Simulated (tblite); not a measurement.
**Run report: C$_{5}$H$_{7}$ClN$_{2}$Si, geometry relaxation (part 1 of 2)**

The run: geometry relaxation of C$_{5}$H$_{7}$ClN$_{2}$Si. Method and program: GFN2-xTB geometry optimisation, gas phase (tblite 0.8.0).

It belongs to a series of runs on one base structure; here: ring CH replaced by N.

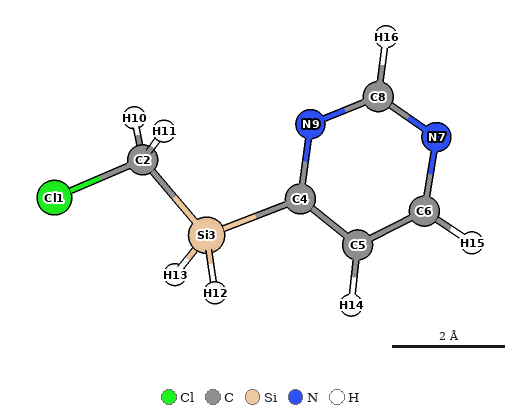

**Figure 1.** The structure as given in the input (ball-and-stick view, seen at a tilt; atoms are numbered from 1 in the order of the input). Bond lengths as drawn: C–C 1.37 to 1.38 Å, C–Cl 1.77 Å, C–H 1.08 to 1.10 Å, C–N 1.34 to 1.36 Å, C–Si 1.85 to 1.86 Å and H–Si 1.49 Å.

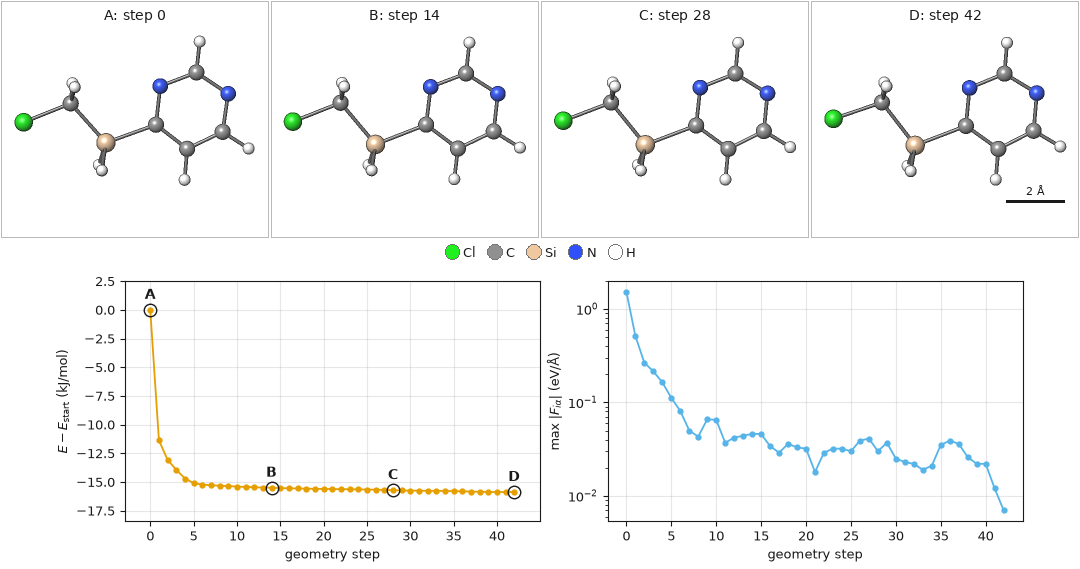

**Figure 2.** Frames of the relaxation (ball-and-stick view, seen at a tilt) above the curves, on which the letters mark them (steps are counted from 0).

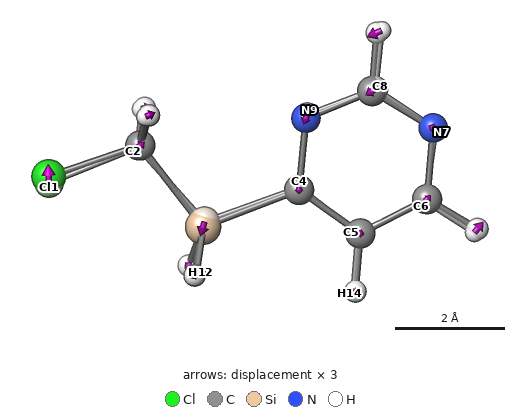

**Figure 3.** Start (faint) and end (solid) with the displacements as pink arrows, magnified 3 times (ball-and-stick view, seen at a tilt). The two geometries are laid on each other by the best rigid fit. Over 42 geometry steps the energy falls by 15.9 kJ/mol. The largest force component goes from 1.5 to 0.007 eV/Å. Cl1 moves most after the best rigid fit: 0.12 Å. Largest moves by element: Cl 0.12 Å, H 0.10 Å, Si 0.10 Å, C 0.08 Å, N 0.07 Å. Among the contacts that change: C2–Si3 1.848 → 1.904 Å, Si3–C4 1.857 → 1.898 Å, Si3–H12 1.493 → 1.465 Å, C4–N9 1.358 → 1.334 Å. Among the angles that change: C2–Si3–C4 112.1° → 106.7°, H12–Si3–H13 106.2° → 110.4°, C4–C5–H14 123.1° → 120.8°. (Atoms are counted from 1 in the order of the input.)

The input and output of the run follow.

Input
```
{"job": {"kind": "relax", "xc": "GFN2-xTB", "basis": "xTB"}, "charge": 0, "multiplicity": 1}
Cl    -4.258600     0.183600    -0.059900
C     -2.570900     0.472700     0.379800
Si    -1.450800    -0.399300    -0.803500
C      0.340700    -0.129100    -0.396300
C      1.361800    -0.689900    -1.135300
C      2.642400    -0.418500    -0.724700
N      2.937600     0.337200     0.350900
C      1.887300     0.827400     1.023300
N      0.593500     0.623700     0.705400
H     -2.407700     1.548400     0.395400
H     -2.435300     0.098600     1.409000
H     -1.731600    -1.865200    -0.823600
H     -1.694100     0.090200    -2.187900
H      1.189000    -1.301500    -2.020800
H      3.503500    -0.802900    -1.255400
H      2.085600     1.433700     1.903800
```

The first line tells a small driver script what to run in tblite; the rest is the geometry in Å.

Command:
```bash
OMP_NUM_THREADS=1 python <driver script> task.json out
```

The program's output
```
step      E/eV     max force
  0    -717.36222    1.872
  1    -717.47995    0.760
  2    -717.49763    0.323
  3    -717.50653    0.272
  4    -717.51445    0.183
  5    -717.51855    0.113
  6    -717.51996    0.083
  7    -717.52053    0.059
  8    -717.52092    0.050
  9    -717.52133    0.067
 10    -717.52173    0.065
 11    -717.52208    0.043
 12    -717.52236    0.042
 13    -717.52260    0.044
 14    -717.52283    0.050
 15    -717.52307    0.049
 16    -717.52329    0.050
 17    -717.52346    0.039
 18    -717.52361    0.036
 19    -717.52376    0.034
 20    -717.52389    0.032
 21    -717.52399    0.026
 22    -717.52408    0.029
 23    -717.52416    0.032
 24    -717.52427    0.034
 25    -717.52440    0.032
 26    -717.52458    0.039
 27    -717.52479    0.042
 28    -717.52503    0.036
 29    -717.52524    0.043
 30    -717.52540    0.028
 31    -717.52549    0.027
 32    -717.52555    0.026
 33    -717.52560    0.024
 34    -717.52568    0.027
 35    -717.52582    0.038
 36    -717.52603    0.046
 37    -717.52627    0.044
 38    -717.52645    0.031
 39    -717.52657    0.026
 40    -717.52665    0.023
 41    -717.52669    0.013
 42    -717.52671    0.008
```

Trajectory as extended XYZ (Å, eV, eV/Å), 30 of the 43 frames kept, from step=0 to step=42
```
16
Properties=species:S:1:pos:R:3:forces:R:3 step=0 energy=-717.36222
Cl   -4.2586    0.1836   -0.0599   -0.2220  -0.0140  -0.0710
C    -2.5709    0.4727    0.3798   -0.1790   0.3750   1.2610
Si   -1.4508   -0.3993   -0.8035   -0.3020  -1.0360  -1.5300
C     0.3407   -0.1291   -0.3963    0.2280   0.7420   1.3510
C     1.3618   -0.6899   -1.1353    0.1060  -0.1850  -0.4460
C     2.6424   -0.4185   -0.7247    0.9710   0.6110   0.8900
N     2.9376    0.3372    0.3509   -1.2180  -0.1050  -0.2040
C     1.8873    0.8274    1.0233   -0.5250  -0.6920  -0.8940
N     0.5935    0.6237    0.7054    1.2700  -0.3350  -0.6090
H    -2.4077    1.5484    0.3954   -0.0890   0.0250   0.0300
H    -2.4353    0.0986    1.4090   -0.1220   0.2040  -0.3260
H    -1.7316   -1.8652   -0.8236    0.0900   0.3820   0.0900
H    -1.6941    0.0902   -2.1879    0.0640  -0.0520   0.2950
H     1.1890   -1.3015   -2.0208   -0.1250   0.2320   0.3650
H     3.5035   -0.8029   -1.2554    0.0640  -0.0120   0.0130
H     2.0856    1.4337    1.9038   -0.0120  -0.1400  -0.2160
16
Properties=species:S:1:pos:R:3:forces:R:3 step=1 energy=-717.47995
Cl   -4.2617    0.1834   -0.0609   -0.1560   0.0150  -0.0040
C    -2.5734    0.4780    0.3978    0.0660   0.0260   0.1220
Si   -1.4551   -0.4141   -0.8254   -0.2250  -0.3350  -0.5140
C     0.3439   -0.1185   -0.3770    0.1510  -0.3220  -0.2370
C     1.3633   -0.6926   -1.1416    0.3480   0.4490   0.5050
C     2.6563   -0.4097   -0.7120   -0.1490  -0.1490  -0.2310
N     2.9202    0.3357    0.3479   -0.0660   0.1050   0.1470
C     1.8798    0.8175    1.0105    0.0440   0.0310   0.1060
N     0.6116    0.6189    0.6966    0.1420   0.1300   0.0960
H    -2.4090    1.5488    0.3958   -0.0690   0.1430   0.0650
H    -2.4371    0.1015    1.4043   -0.0710   0.0380   0.1860
H    -1.7303   -1.8598   -0.8223    0.0330   0.0800   0.0600
H    -1.6932    0.0894   -2.1837    0.0130   0.0310   0.0150
H     1.1873   -1.2982   -2.0156   -0.1510   0.0550   0.1010
H     3.5045   -0.8031   -1.2552    0.1750   0.0260   0.0640
H     2.0855    1.4317    1.9007   -0.0850  -0.3230  -0.4800
16
Properties=species:S:1:pos:R:3:forces:R:3 step=3 energy=-717.50653
Cl   -4.2673    0.1841   -0.0608   -0.0310   0.0380   0.0410
C    -2.5710    0.4791    0.4022    0.0550  -0.0380  -0.0620
Si   -1.4623   -0.4254   -0.8430   -0.0080   0.0450   0.0310
C     0.3464   -0.1247   -0.3777   -0.1090  -0.0490   0.0130
C     1.3721   -0.6832   -1.1332    0.0330   0.0140  -0.0230
C     2.6596   -0.4102   -0.7135    0.1450   0.0320   0.0090
N     2.9182    0.3368    0.3497    0.1770  -0.0070   0.0320
C     1.8805    0.8160    1.0104   -0.0840  -0.1440  -0.2150
N     0.6142    0.6205    0.6957   -0.1200  -0.0140  -0.0330
H    -2.4118    1.5536    0.3984   -0.0560   0.0250   0.0530
H    -2.4399    0.1032    1.4112   -0.0540   0.0430   0.1060
H    -1.7294   -1.8584   -0.8200   -0.0230  -0.1510   0.0350
H    -1.6931    0.0912   -2.1847   -0.0270   0.0840  -0.1760
H     1.1822   -1.2932   -2.0077   -0.0670   0.1180   0.1800
H     3.5109   -0.8020   -1.2526    0.1580   0.0260   0.0510
H     2.0831    1.4215    1.8855    0.0130  -0.0200  -0.0400
16
Properties=species:S:1:pos:R:3:forces:R:3 step=4 energy=-717.51445
Cl   -4.2706    0.1855   -0.0596    0.0410   0.0440   0.0560
C    -2.5683    0.4785    0.4022   -0.0170  -0.0120   0.0240
Si   -1.4657   -0.4293   -0.8500    0.0390   0.1050   0.1200
C     0.3445   -0.1288   -0.3775   -0.0740   0.0210   0.0220
C     1.3768   -0.6789   -1.1306   -0.0380   0.0010   0.0150
C     2.6654   -0.4094   -0.7137    0.1290   0.0510   0.0380
N     2.9222    0.3368    0.3510    0.1070  -0.0470  -0.0170
C     1.8789    0.8118    1.0051   -0.0630  -0.0800  -0.1520
N     0.6114    0.6208    0.6943   -0.1020  -0.0830  -0.0820
H    -2.4145    1.5565    0.4010   -0.0420  -0.0670   0.0340
H    -2.4426    0.1051    1.4173   -0.0440   0.0680  -0.0390
H    -1.7297   -1.8618   -0.8180   -0.0330  -0.1610   0.0190
H    -1.6937    0.0943   -2.1899   -0.0280   0.0690  -0.1640
H     1.1782   -1.2877   -1.9990   -0.0400   0.0330   0.0480
H     3.5179   -0.8008   -1.2500    0.1470   0.0140   0.0250
H     2.0823    1.4163    1.8774    0.0180   0.0440   0.0520
16
Properties=species:S:1:pos:R:3:forces:R:3 step=6 energy=-717.51996
Cl   -4.2715    0.1884   -0.0563    0.0330   0.0310   0.0460
C    -2.5676    0.4780    0.4036   -0.0530   0.0000   0.0150
Si   -1.4680   -0.4295   -0.8526   -0.0180   0.0170   0.0180
C     0.3409   -0.1320   -0.3782    0.0280   0.0190  -0.0270
C     1.3803   -0.6750   -1.1268    0.0090  -0.0260  -0.0010
C     2.6736   -0.4079   -0.7138    0.0130  -0.0050  -0.0070
N     2.9278    0.3356    0.3521   -0.0370  -0.0130  -0.0020
C     1.8763    0.8072    0.9976    0.0010   0.0210   0.0150
N     0.6069    0.6184    0.6910    0.0180  -0.0340  -0.0070
H    -2.4184    1.5560    0.4044   -0.0130  -0.0450   0.0150
H    -2.4465    0.1093    1.4206   -0.0180   0.0340  -0.0360
H    -1.7310   -1.8697   -0.8156   -0.0150  -0.0190   0.0040
H    -1.6952    0.0990   -2.1993   -0.0090   0.0080  -0.0190
H     1.1735   -1.2825   -1.9910   -0.0020  -0.0260  -0.0450
H     3.5296   -0.7992   -1.2469    0.0810   0.0150   0.0130
H     2.0816    1.4127    1.8713   -0.0160   0.0230   0.0200
16
Properties=species:S:1:pos:R:3:forces:R:3 step=7 energy=-717.52053
Cl   -4.2707    0.1894   -0.0549   -0.0070   0.0220   0.0330
C    -2.5688    0.4779    0.4040   -0.0260  -0.0060  -0.0070
Si   -1.4684   -0.4288   -0.8520   -0.0220  -0.0130  -0.0190
C     0.3410   -0.1318   -0.3790    0.0300   0.0020  -0.0300
C     1.3808   -0.6753   -1.1267    0.0260  -0.0290  -0.0220
C     2.6748   -0.4079   -0.7141    0.0020  -0.0210  -0.0170
N     2.9278    0.3352    0.3522   -0.0310   0.0010   0.0010
C     1.8759    0.8072    0.9972    0.0050   0.0190   0.0310
N     0.6067    0.6174    0.6906    0.0210  -0.0090   0.0090
H    -2.4191    1.5548    0.4051   -0.0060  -0.0070   0.0110
H    -2.4473    0.1105    1.4200   -0.0110   0.0140   0.0030
H    -1.7315   -1.8711   -0.8153   -0.0100   0.0180   0.0030
H    -1.6956    0.0998   -2.2008   -0.0060  -0.0040   0.0140
H     1.1730   -1.2826   -1.9913    0.0040  -0.0210  -0.0370
H     3.5326   -0.7987   -1.2464    0.0500   0.0220   0.0230
H     2.0813    1.4130    1.8714   -0.0200   0.0110   0.0040
16
Properties=species:S:1:pos:R:3:forces:R:3 step=9 energy=-717.52133
Cl   -4.2709    0.1919   -0.0512   -0.0660   0.0070   0.0110
C    -2.5713    0.4774    0.4040    0.0250  -0.0030  -0.0110
Si   -1.4698   -0.4286   -0.8523    0.0140  -0.0160  -0.0230
C     0.3426   -0.1316   -0.3815    0.0130  -0.0210  -0.0140
C     1.3827   -0.6776   -1.1281    0.0160  -0.0110  -0.0290
C     2.6766   -0.4089   -0.7150    0.0020  -0.0110   0.0070
N     2.9264    0.3347    0.3522    0.0090   0.0090  -0.0060
C     1.8757    0.8077    0.9978    0.0020  -0.0110   0.0110
N     0.6073    0.6155    0.6902   -0.0110   0.0020  -0.0140
H    -2.4202    1.5533    0.4065    0.0030   0.0300  -0.0010
H    -2.4488    0.1126    1.4197   -0.0010  -0.0130   0.0340
H    -1.7328   -1.8717   -0.8148   -0.0070   0.0340   0.0020
H    -1.6965    0.1004   -2.2019   -0.0070  -0.0100   0.0280
H     1.1728   -1.2839   -1.9936    0.0170  -0.0120  -0.0210
H     3.5391   -0.7966   -1.2440    0.0070   0.0240   0.0310
H     2.0797    1.4143    1.8720   -0.0160   0.0020  -0.0050
16
Properties=species:S:1:pos:R:3:forces:R:3 step=10 energy=-717.52173
Cl   -4.2727    0.1937   -0.0487   -0.0650   0.0040   0.0060
C    -2.5721    0.4771    0.4038    0.0310   0.0040   0.0010
Si   -1.4703   -0.4290   -0.8531    0.0320   0.0000   0.0000
C     0.3439   -0.1320   -0.3833   -0.0010  -0.0290  -0.0060
C     1.3843   -0.6792   -1.1297    0.0050   0.0010  -0.0220
C     2.6778   -0.4098   -0.7153    0.0020   0.0020   0.0190
N     2.9257    0.3347    0.3520    0.0220   0.0100  -0.0020
C     1.8754    0.8077    0.9983   -0.0070  -0.0230  -0.0110
N     0.6074    0.6144    0.6895   -0.0170  -0.0010  -0.0280
H    -2.4209    1.5531    0.4073    0.0060   0.0280  -0.0080
H    -2.4499    0.1137    1.4204    0.0030  -0.0190   0.0240
H    -1.7338   -1.8713   -0.8144   -0.0080   0.0220   0.0000
H    -1.6972    0.1006   -2.2018   -0.0080  -0.0070   0.0180
H     1.1731   -1.2850   -1.9956    0.0270  -0.0060  -0.0110
H     3.5433   -0.7948   -1.2418   -0.0090   0.0170   0.0260
H     2.0783    1.4152    1.8722   -0.0120  -0.0030  -0.0080
16
Properties=species:S:1:pos:R:3:forces:R:3 step=12 energy=-717.52236
Cl   -4.2783    0.1968   -0.0441    0.0000   0.0070   0.0120
C    -2.5724    0.4770    0.4041   -0.0040   0.0130   0.0180
Si   -1.4696   -0.4293   -0.8541    0.0120   0.0230   0.0330
C     0.3460   -0.1343   -0.3866   -0.0090  -0.0240  -0.0030
C     1.3873   -0.6813   -1.1328    0.0020   0.0090   0.0010
C     2.6798   -0.4108   -0.7149    0.0020   0.0200   0.0150
N     2.9255    0.3351    0.3520    0.0100   0.0040   0.0140
C     1.8745    0.8065    0.9983   -0.0170  -0.0120  -0.0270
N     0.6071    0.6123    0.6869   -0.0040  -0.0110  -0.0280
H    -2.4217    1.5538    0.4082    0.0060   0.0010  -0.0140
H    -2.4513    0.1144    1.4222    0.0070  -0.0150  -0.0120
H    -1.7358   -1.8698   -0.8137   -0.0080  -0.0020  -0.0010
H    -1.6989    0.1006   -2.2011   -0.0090   0.0000  -0.0020
H     1.1752   -1.2870   -1.9992    0.0420   0.0020   0.0030
H     3.5497   -0.7911   -1.2370   -0.0180  -0.0020   0.0060
H     2.0754    1.4160    1.8718   -0.0120  -0.0140  -0.0150
16
Properties=species:S:1:pos:R:3:forces:R:3 step=13 energy=-717.52260
Cl   -4.2806    0.1981   -0.0422    0.0300   0.0100   0.0150
C    -2.5725    0.4773    0.4046   -0.0210   0.0120   0.0150
Si   -1.4690   -0.4289   -0.8537   -0.0140   0.0180   0.0270
C     0.3466   -0.1360   -0.3879   -0.0050  -0.0150  -0.0050
C     1.3884   -0.6818   -1.1340    0.0080   0.0060   0.0090
C     2.6804   -0.4107   -0.7143    0.0030   0.0190   0.0050
N     2.9257    0.3355    0.3524   -0.0020  -0.0010   0.0160
C     1.8738    0.8058    0.9978   -0.0150   0.0030  -0.0190
N     0.6068    0.6114    0.6851    0.0010  -0.0120  -0.0160
H    -2.4218    1.5543    0.4081    0.0050  -0.0070  -0.0100
H    -2.4516    0.1141    1.4228    0.0070  -0.0080  -0.0190
H    -1.7368   -1.8690   -0.8135   -0.0070  -0.0050  -0.0010
H    -1.6997    0.1005   -2.2007   -0.0070   0.0010  -0.0020
H     1.1771   -1.2877   -2.0005    0.0440   0.0030   0.0040
H     3.5513   -0.7898   -1.2351   -0.0130  -0.0100  -0.0050
H     2.0740    1.4158    1.8711   -0.0150  -0.0150  -0.0150
16
Properties=species:S:1:pos:R:3:forces:R:3 step=14 energy=-717.52283
Cl   -4.2823    0.1995   -0.0401    0.0460   0.0100   0.0160
C    -2.5729    0.4778    0.4053   -0.0260   0.0070   0.0070
Si   -1.4687   -0.4281   -0.8528   -0.0370   0.0040   0.0090
C     0.3471   -0.1378   -0.3892   -0.0010  -0.0040  -0.0080
C     1.3897   -0.6822   -1.1350    0.0120   0.0020   0.0130
C     2.6811   -0.4103   -0.7136    0.0050   0.0130  -0.0060
N     2.9260    0.3358    0.3530   -0.0130  -0.0050   0.0140
C     1.8729    0.8052    0.9970   -0.0080   0.0150  -0.0070
N     0.6064    0.6103    0.6831    0.0000  -0.0080   0.0000
H    -2.4217    1.5548    0.4077    0.0040  -0.0090  -0.0030
H    -2.4517    0.1136    1.4230    0.0080  -0.0020  -0.0160
H    -1.7378   -1.8683   -0.8133   -0.0060  -0.0020   0.0000
H    -1.7006    0.1004   -2.2002   -0.0050   0.0010   0.0020
H     1.1801   -1.2883   -2.0016    0.0440   0.0030   0.0030
H     3.5525   -0.7887   -1.2333   -0.0050  -0.0150  -0.0150
H     2.0724    1.4154    1.8701   -0.0180  -0.0100  -0.0090
16
Properties=species:S:1:pos:R:3:forces:R:3 step=16 energy=-717.52329
Cl   -4.2836    0.2029   -0.0349    0.0210   0.0040   0.0040
C    -2.5746    0.4791    0.4068    0.0070  -0.0020  -0.0080
Si   -1.4700   -0.4268   -0.8508   -0.0340  -0.0240  -0.0270
C     0.3478   -0.1417   -0.3925   -0.0050   0.0110  -0.0070
C     1.3929   -0.6831   -1.1365    0.0070  -0.0030   0.0080
C     2.6829   -0.4087   -0.7126    0.0080  -0.0060  -0.0120
N     2.9259    0.3362    0.3549   -0.0120  -0.0030  -0.0010
C     1.8705    0.8048    0.9949   -0.0010   0.0140   0.0120
N     0.6054    0.6076    0.6792   -0.0120   0.0020   0.0150
H    -2.4213    1.5554    0.4071    0.0040   0.0030   0.0130
H    -2.4514    0.1126    1.4228    0.0090   0.0090   0.0060
H    -1.7404   -1.8670   -0.8130   -0.0080  -0.0010   0.0030
H    -1.7028    0.1003   -2.1990   -0.0040   0.0040   0.0070
H     1.1885   -1.2895   -2.0039    0.0320  -0.0010  -0.0020
H     3.5548   -0.7874   -1.2306    0.0070  -0.0170  -0.0230
H     2.0679    1.4143    1.8682   -0.0190   0.0080   0.0120
16
Properties=species:S:1:pos:R:3:forces:R:3 step=17 energy=-717.52346
Cl   -4.2834    0.2043   -0.0328   -0.0020   0.0000  -0.0030
C    -2.5752    0.4796    0.4073    0.0260  -0.0040  -0.0080
Si   -1.4715   -0.4267   -0.8506   -0.0090  -0.0240  -0.0290
C     0.3479   -0.1429   -0.3939   -0.0080   0.0120  -0.0040
C     1.3943   -0.6835   -1.1369    0.0000  -0.0010   0.0020
C     2.6840   -0.4082   -0.7125    0.0050  -0.0110  -0.0040
N     2.9256    0.3362    0.3556   -0.0050   0.0020  -0.0070
C     1.8695    0.8049    0.9943   -0.0040   0.0030   0.0130
N     0.6047    0.6066    0.6780   -0.0140   0.0050   0.0100
H    -2.4211    1.5556    0.4072    0.0050   0.0080   0.0170
H    -2.4511    0.1124    1.4228    0.0110   0.0110   0.0130
H    -1.7416   -1.8666   -0.8128   -0.0110  -0.0070   0.0040
H    -1.7038    0.1004   -2.1984   -0.0070   0.0060   0.0020
H     1.1927   -1.2899   -2.0049    0.0230  -0.0020  -0.0040
H     3.5560   -0.7873   -1.2302    0.0050  -0.0120  -0.0180
H     2.0656    1.4141    1.8677   -0.0170   0.0140   0.0170
```

Cost: the GFN2-xTB geometry optimisation behind this (16 atoms in its input) needed 0.61 s of wall time on one thread of Arm Neoverse N1, with a peak memory of 0.18 GiB. The host was shared with other jobs.
